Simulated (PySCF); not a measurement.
# C₅H₉NO: runs on many settings

Which settings matter for C₅H₉NO (`CC(=O)NC1CC1`)?

The runs use PySCF 2.14.0, with density-fitted response routines of our own; the level of theory stands in each step. All values are computed, except where a source is named. Atoms count from 0, in the outputs and in this text.

**1. The molecule as given**

16 atoms, charge 0, multiplicity 1; geometry from: GFN2-xTB.

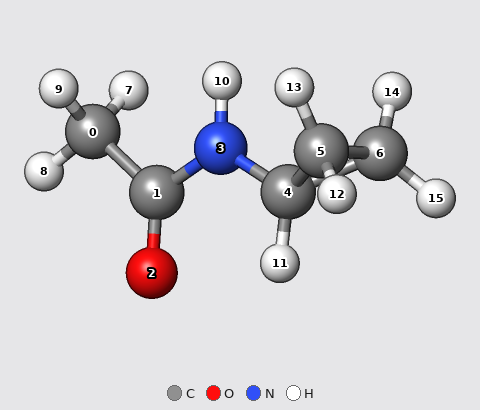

As it starts; carbon grey, oxygen red, nitrogen blue, hydrogen white, atoms numbered.

**2. NMR shieldings: OPBE/pcSseg-1**

Job settings and geometry (Å):

```
{"job": {"kind": "nmr", "xc": "OPBE", "basis": "pcSseg-1", "pop": true, "scf": {"level_shift": 0.3}}, "charge": 0, "multiplicity": 1}
C      2.715662     0.009469     0.287751
C      1.452609     0.490728    -0.398309
O      1.443183     1.279343    -1.317629
N      0.323105    -0.051239     0.120017
C     -0.980420     0.254695    -0.371074
C     -2.136261     0.326250     0.579075
C     -2.033413    -0.810091    -0.400118
H      2.800511    -1.071792     0.201150
H      3.576567     0.474286    -0.183143
H      2.695179     0.278095     1.341928
H      0.385883    -0.704095     0.885357
H     -0.917168     0.962299    -1.186942
H     -2.887705     1.082949     0.418573
H     -1.951754     0.111493     1.621244
H     -1.779340    -1.786097    -0.014386
H     -2.714237    -0.837351    -1.235857
```

Level: GIAO OPBE/pcSseg-1 NMR shielding, non-relativistic, gas phase.

Launch:

```console
> OMP_NUM_THREADS=1 python probes_run.py task.json out
```

This one command runs all jobs of the session in turn.

What it wrote:

```text
final grid: 126592 points
cycle   1  E = -325.5505340959  dE =  9.538e-01  |g| = 9.260e-01  |ddm| = 3.455e+00
cycle   2  E = -325.3990214551  dE =  1.515e-01  |g| = 1.384e+00  |ddm| = 1.771e+00
cycle   3  E = -325.6918209036  dE = -2.928e-01  |g| = 4.583e-01  |ddm| = 5.786e-01
cycle   4  E = -325.7315353313  dE = -3.971e-02  |g| = 1.304e-01  |ddm| = 3.384e-01
cycle   5  E = -325.7357644333  dE = -4.229e-03  |g| = 2.234e-02  |ddm| = 1.321e-01
cycle   6  E = -325.7359715608  dE = -2.071e-04  |g| = 9.712e-03  |ddm| = 3.464e-02
cycle   7  E = -325.7360046678  dE = -3.311e-05  |g| = 3.727e-03  |ddm| = 1.335e-02
cycle   8  E = -325.7360094210  dE = -4.753e-06  |g| = 1.033e-03  |ddm| = 6.015e-03
cycle   9  E = -325.7360101690  dE = -7.480e-07  |g| = 5.480e-04  |ddm| = 2.928e-03
cycle  10  E = -325.7360103545  dE = -1.856e-07  |g| = 2.758e-04  |ddm| = 1.427e-03
cycle  11  E = -325.7360104028  dE = -4.825e-08  |g| = 1.594e-04  |ddm| = 6.873e-04
cycle  12  E = -325.7360104169  dE = -1.416e-08  |g| = 1.001e-04  |ddm| = 3.574e-04
cycle  13  E = -325.7360104220  dE = -5.045e-09  |g| = 4.240e-05  |ddm| = 1.892e-04
cycle  14  E = -325.7360104232  dE = -1.175e-09  |g| = 2.854e-05  |ddm| = 1.025e-04
cycle  15  E = -325.7360104235  dE = -3.818e-10  |g| = 1.914e-05  |ddm| = 5.576e-05
level shift removed, Fock matrix diagonalised once more
converged SCF energy = -325.7360104235

GIAO shielding tensors (ppm)
atom      isotropic    diamagn.    paramagn.     s11        s22        s33       span
  0 C      164.075     250.844     -86.769    137.831    158.984    195.410     57.579
  1 C       31.326     246.505    -215.179    -51.274     48.430     96.821    148.095
  2 O      -66.270     401.588    -467.858   -365.396   -156.156    322.743    688.139
  3 N      126.119     329.759    -203.640     43.616    128.121    206.619    163.003
  4 C      161.294     241.783     -80.489    118.608    157.467    207.809     89.201
  5 C      179.162     253.990     -74.828    151.420    174.590    211.477     60.058
  6 C      179.144     253.854     -74.710    151.378    174.596    211.457     60.079
  7 H       29.767      29.573       0.194     25.870     29.394     34.037      8.167
  8 H       29.996      27.478       2.518     26.314     28.166     35.508      9.194
  9 H       29.748      29.481       0.267     25.875     29.329     34.039      8.164
 10 H       27.823      37.753      -9.929     21.736     28.557     33.177     11.441
 11 H       27.817      31.854      -4.037     21.082     27.901     34.468     13.386
 12 H       30.919      30.666       0.254     25.112     27.029     40.617     15.505
 13 H       31.472      31.980      -0.509     26.235     29.249     38.930     12.695
 14 H       31.481      31.985      -0.504     26.247     29.257     38.937     12.690
 15 H       30.923      30.672       0.250     25.119     27.031     40.619     15.500
```

Run time: 33 s. Hardware: 1 thread of Arm Neoverse V1, shared host; peak memory 0.62 GiB.

The references, computed at this level on geometries of the same kind, shield at (ppm): ¹H TMS 31.67, ¹³C TMS 187.5, ¹⁵N NH3 266.3, ¹⁷O H2O 333.6. Their shielding less the atom's gives the shift. The references are single molecules in the gas phase, so shifts against H2O, NH3, PH3, H3PO4 or CFCl3 are not on the usual liquid scales and can be off by tens of ppm. Atoms listed in one row are averaged.

| atoms | environment | σ (ppm) | δ (ppm) |
| --- | --- | --- | --- |
| C1 | amide carbonyl carbon | 31.3 | 156.2 |
| C4 | three-membered-ring carbon | 161.3 | 26.2 |
| C0 | methyl carbon α to a carbonyl | 164.1 | 23.4 |
| C5, C6 | three-membered-ring carbon | 179.2 | 8.4 |
| H11 | hydrogen on a three-membered-ring carbon | 27.82 | 3.85 |
| H10 | hydrogen on an amide-type nitrogen | 27.82 | 3.85 |
| H7, H8, H9 | hydrogen on a methyl carbon α to a carbonyl | 29.84 | 1.83 |
| H12, H15 | hydrogen on a three-membered-ring carbon | 30.92 | 0.75 |
| H13, H14 | hydrogen on a three-membered-ring carbon | 31.48 | 0.20 |
| O2 | amide-type carbonyl oxygen | -66.3 | 399.9 |
| N3 | amide-type nitrogen | 126.1 | 140.2 |

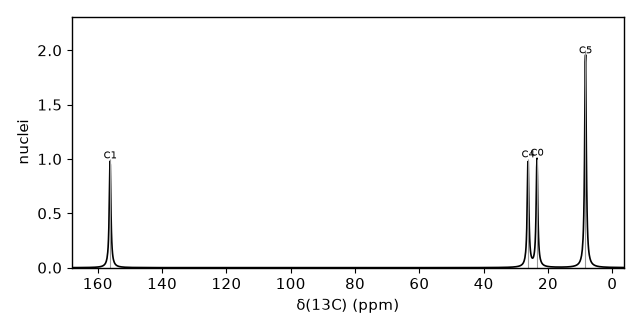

¹³C lines at the computed shifts, without couplings. Lines are broadened to a width of 0.59 ppm (Lorentzian).

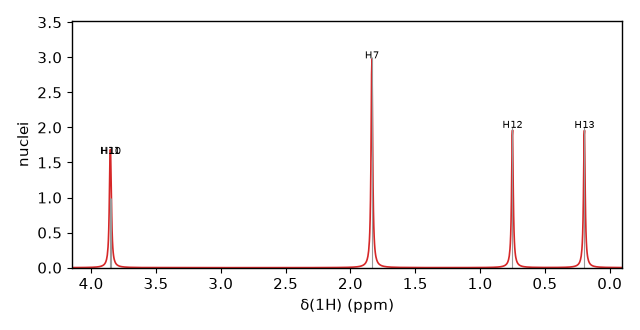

¹H lines at the computed shifts, without couplings. Lines are broadened to a width of 0.01 ppm (Lorentzian).

Charges from the same density, by scheme (e):

| atoms | Mulliken | IAO | Hirshfeld | ESP fit |
| --- | --- | --- | --- | --- |
| C0 | -0.28 | -0.50 | -0.12 | -0.61 |
| C1 | 0.37 | 0.40 | 0.15 | 0.81 |
| O2 | -0.42 | -0.48 | -0.28 | -0.57 |
| N3 | -0.45 | -0.32 | -0.09 | -0.74 |
| C4 | -0.05 | -0.04 | 0.01 | 0.17 |
| C5, C6 | -0.18 | -0.32 | -0.09 | -0.32 |

ESP fit charges:

C0 -0.61; C1 0.81; O2 -0.57; N3 -0.74; C4 0.17; C5 -0.32; C6 -0.31; H7 0.15; H8 0.17; H9 0.15; H10 0.41; H11 0.14; H12 0.14; H13 0.14; H14 0.14; H15 0.14

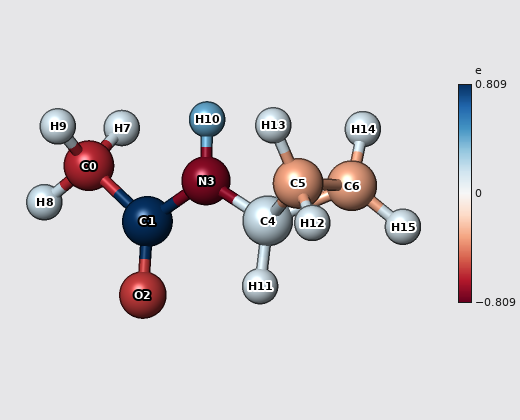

ESP fit charges, as colours on the atoms.

Mayer bond orders: C0–C1 0.98, C1–O2 1.89, C1–N3 1.14, N3–C4 0.93, C4–C5 0.95, C5–C6 0.96, C6–C4 0.95.

Ring of atoms C4, C5, C6: NICS(0) -40.5, NICS(1) -7.8, NICS(1)zz -20.4 ppm (means of both faces). The ring holds saturated atoms, so no π current runs round it: these values come from its σ bonds, any local π bonds and neighbouring rings, and say nothing of aromaticity.

In rings of three or four atoms NICS is ruled by the nearby σ bonds, so it says little on aromaticity.

**3. NMR shieldings: PBE0/pcSseg-1**

Settings changed since step 2:

```diff
@@ -1,2 +1,2 @@
-{"job": {"kind": "nmr", "xc": "OPBE", "basis": "pcSseg-1", "pop": true, "scf": {"level_shift": 0.3}}, "charge": 0, "multiplicity": 1}
+{"job": {"kind": "nmr", "xc": "PBE0", "basis": "pcSseg-1", "pop": false}, "charge": 0, "multiplicity": 1}
 C      2.715662     0.009469     0.287751
```

With the program's defaults for keys left out, this is: GIAO PBE0/pcSseg-1 NMR shielding, non-relativistic, gas phase.

What it wrote:

```text
coarse grid: 13160 points
cycle   1  E = -325.2950543990  dE =  1.186e+00  |g| = 8.540e-01  |ddm| = 3.481e+00
cycle   2  E = -324.8281232283  dE =  4.669e-01  |g| = 1.756e+00  |ddm| = 2.532e+00
cycle   3  E = -325.4364377885  dE = -6.083e-01  |g| = 2.040e-01  |ddm| = 1.965e+00
cycle   4  E = -325.4449620058  dE = -8.524e-03  |g| = 7.145e-02  |ddm| = 1.960e-01
cycle   5  E = -325.4459690214  dE = -1.007e-03  |g| = 1.936e-02  |ddm| = 5.676e-02
cycle   6  E = -325.4460469618  dE = -7.794e-05  |g| = 5.327e-03  |ddm| = 1.699e-02
cycle   7  E = -325.4460526781  dE = -5.716e-06  |g| = 1.229e-03  |ddm| = 4.109e-03
final grid: 126592 points
cycle   8  E = -325.4960592639  dE = -2.503e-05  |g| = 1.332e-02  |ddm| = 3.162e-02
cycle   9  E = -325.4959768351  dE =  8.243e-05  |g| = 2.468e-02  |ddm| = 2.778e-02
cycle  10  E = -325.4960943833  dE = -1.175e-04  |g| = 2.754e-03  |ddm| = 1.965e-02
cycle  11  E = -325.4960960010  dE = -1.618e-06  |g| = 2.063e-04  |ddm| = 2.125e-03
cycle  12  E = -325.4960960083  dE = -7.371e-09  |g| = 1.215e-04  |ddm| = 3.440e-04
cycle  13  E = -325.4960960116  dE = -3.261e-09  |g| = 2.006e-05  |ddm| = 1.144e-04
cycle  14  E = -325.4960960117  dE = -8.572e-11  |g| = 6.617e-06  |ddm| = 2.470e-05
converged SCF energy = -325.4960960117

GIAO shielding tensors (ppm)
atom      isotropic    diamagn.    paramagn.     s11        s22        s33       span
  0 C      162.442     250.523     -88.081    134.931    156.937    195.459     60.528
  1 C       18.480     245.495    -227.016    -71.366     30.587     96.217    167.583
  2 O      -85.922     402.423    -488.345   -404.229   -182.949    329.412    733.641
  3 N      125.869     330.300    -204.431     38.710    126.839    212.059    173.348
  4 C      161.878     241.656     -79.778    117.898    156.708    211.027     93.130
  5 C      179.675     254.096     -74.421    149.868    174.439    214.718     64.850
  6 C      179.650     253.961     -74.311    149.809    174.445    214.697     64.888
  7 H       29.850      29.552       0.298     25.930     29.424     34.197      8.267
  8 H       29.938      27.329       2.609     26.030     28.072     35.712      9.682
  9 H       29.829      29.458       0.371     25.934     29.354     34.200      8.266
 10 H       28.087      37.676      -9.589     21.797     28.909     33.556     11.758
 11 H       27.876      31.503      -3.627     21.050     27.843     34.734     13.683
 12 H       31.004      30.651       0.354     25.113     26.819     41.081     15.968
 13 H       31.556      32.042      -0.485     26.219     29.089     39.362     13.143
 14 H       31.566      32.046      -0.481     26.230     29.098     39.369     13.139
 15 H       31.008      30.658       0.351     25.121     26.821     41.083     15.962
```

It took 17 s on 1 thread of Arm Neoverse V1, shared host; peak memory 0.85 GiB.

In short: δ C1 168.4, C4 25.0, C0 24.5, C5 7.3, H11 3.84, H10 3.63 ppm (means over like atoms).

(Part 1 of 2 ends here.)
